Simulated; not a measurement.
# Band structures of TiO₂ and HfO₂

TiO₂ and HfO₂ in single layers of one structure, both computed with PBE. They differ in one element alone, Ti and Hf, which stand in one column of the periodic table. Each panel has its zero at its own valence-band top.

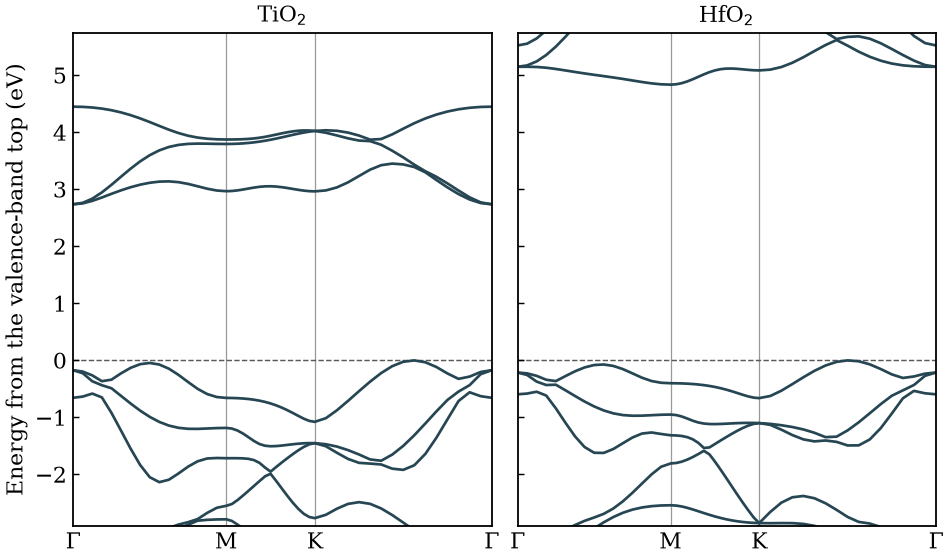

| compound | a (Å) | gap on the path (eV) | kind | valence top | conduction bottom |
| --- | --- | --- | --- | --- | --- |
| TiO₂ | 2.98 | 2.74 | indirect | between Γ and K (about 44 % of the way from Γ) | Γ |
| HfO₂ | 3.24 | 4.84 | indirect | between Γ and K (about 50 % of the way from Γ) | M |

From TiO₂ to HfO₂ the gap rises, from 2.74 to 4.84 eV. Both gaps are indirect on this path. Spin–orbit coupling is left out, which matters most for the heaviest of them.

What the underlying runs cost (SCF, bands and DOS, PBE-D3(BJ), 3 atoms, k-mesh 18×18×1, cutoff 420 eV), all on 2 threads of Arm Neoverse V1, shared host:

| formula | wall time |
| --- | --- |
| TiO2 | 10 s |
| HfO2 | 14 s |
